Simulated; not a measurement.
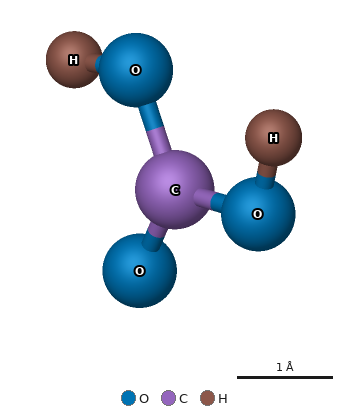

CH$_{2}$O$_{3}$, before the relaxation. A ball-and-stick model, seen from a free direction.

It is one of the separated products of a reaction.

These are results of an electronic-structure code, RKS PBE0-D4/def2-TZVP, not measurements.

Input
```yaml
crystal:
  periodic: [false, false, false]
  atoms:
    - {symbol: O, position_ang: [0.178730, -0.723954, -0.986748]}
    - {symbol: C, position_ang: [0.227277, -0.543159, 0.210279]}
    - {symbol: O, position_ang: [0.662731, -1.475061, 1.035975]}
    - {symbol: O, position_ang: [-0.133930, 0.567417, 0.832416]}
    - {symbol: H, position_ang: [-0.443474, 1.205773, 0.153029]}
    - {symbol: H, position_ang: [0.624154, -1.140608, 1.940827]}
basis:
  gaussian: {orbitals: def2-TZVP}
hamiltonian: {xc: pbe0, dispersion: d4}
relax: {f_tol: 0.005, max_steps: 200}
```

Launched with:
```bash
dft run in.yaml --threads 4 --pin off --events-out ev --progress --plain --max-ram 9574MiB
```

Q: Where does the relaxation end?

A: The largest move after the best rigid fit is that of C2, 0.026 Å. Largest moves by element: C 0.026 Å, H 0.021 Å, O 0.012 Å. Among the contacts that change: C2–O4 1.323 → 1.348 Å, O1–C2 1.212 → 1.191 Å, O4–H5 0.982 → 0.965 Å, C2–O3 1.319 → 1.330 Å. Bond angles that change, for instance: O1–C2–O3 121.8° → 124.2°, O3–C2–O4 112.9° → 110.7°. The energy falls by 4.15 kJ/mol in 5 geometry steps. Largest force component: 2.4 eV/Å at the start, 0.0022 eV/Å at the end. Cost: 5.5 s on 4 threads of Arm Neoverse V2 (shared host).

History of the run:

```json
{"step": "0", "E − E(0), kJ/mol": "0.00", "largest force component, eV/Å": "2.3834"}
{"step": "1", "E − E(0), kJ/mol": "-3.16", "largest force component, eV/Å": "1.0718"}
{"step": "2", "E − E(0), kJ/mol": "-4.10", "largest force component, eV/Å": "0.1020"}
{"step": "3", "E − E(0), kJ/mol": "-4.14", "largest force component, eV/Å": "0.0515"}
{"step": "4", "E − E(0), kJ/mol": "-4.15", "largest force component, eV/Å": "0.0055"}
{"step": "5", "E − E(0), kJ/mol": "-4.15", "largest force component, eV/Å": "0.0022"}
```

Final geometry:

```xyz
6

O     0.1744   -0.7140   -0.9918
C     0.2300   -0.5561    0.1876
O     0.6637   -1.4753    1.0452
O    -0.1337    0.5677    0.8374
H    -0.4365    1.1909    0.1659
H     0.6175   -1.1227    1.9416
```
